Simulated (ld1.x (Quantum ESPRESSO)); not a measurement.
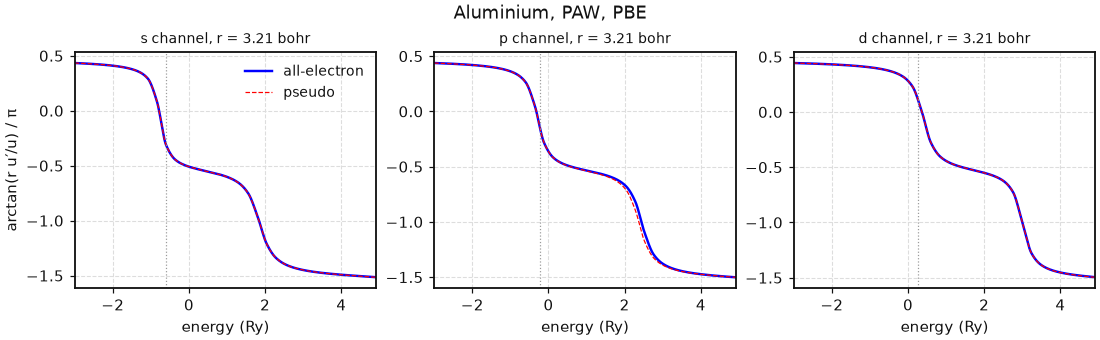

Unwrapped phase arctan(r u′/u) in units of π against energy, all-electron (solid) and pseudo (dashed); the pseudo phase is matched to the all-electron one at the reference energy. Here u = r R(r). The dotted line marks the reference energy of the channel.

```json
{
  "Element": "Al",
  "Generator": "ld1.x (Quantum ESPRESSO) 7.5",
  "Type": "PAW",
  "Functional": "PBE",
  "Relativity": "scalar-relativistic",
  "Frozen core": "[Ne]",
  "Valence charge": "3",
  "Reference configuration": "3s1.5 3p1.5",
  "Partial waves": "3s (bound): rcut 1.85, rcutus 2.35 bohr; 3s channel at 3 Ry: rcut 1.85, rcutus 2.35 bohr; 3p (bound): rcut 2.15, rcutus 2.95 bohr; 3p channel at 4.95 Ry: rcut 2.15, rcutus 2.95 bohr; 3d channel at 0.25 Ry: rcut 2.00, rcutus 2.75 bohr; 3d channel at 2.8 Ry: rcut 2.00, rcutus 2.75 bohr",
  "Local potential": "all-electron potential smoothed inside 2.70 bohr (lloc = -1)",
  "Core correction": "none",
  "Augmentation charge": "PSQ, inside the norm-conserving radii"
}
```

> List the energies at which the logarithmic derivative diverges. (There the phase passes a half-integer multiple of π.)

s: all-electron at -0.1 and 4.3 Ry, pseudo at -0.1 and 4.3 Ry; p: all-electron at 0.6 and 4.9 Ry, pseudo at 0.6 and 4.9 Ry; d: all-electron at 1.4 Ry, pseudo at 1.4 Ry.

> Counted from its reference energy, which channel leaves the all-electron phase first?

The p channel: its phase error passes 0.05 rad 2.0 Ry above its reference energy, while s stays within 0.05 rad to the top of the range.

> Give the range of good agreement (0.05 rad in phase) for each channel.

s: over the whole range drawn; p: up to about 1.8 Ry; d: over the whole range drawn.

> Does the potential have spurious states?

The plot shows none: the two phases stay within 0.28 rad of each other in all channels drawn. The separate test gives: no ghost state below the valence levels in the s, p, d, f channels.

The calculation behind this took 1.8 s (wall time) on one thread (processor not recorded).
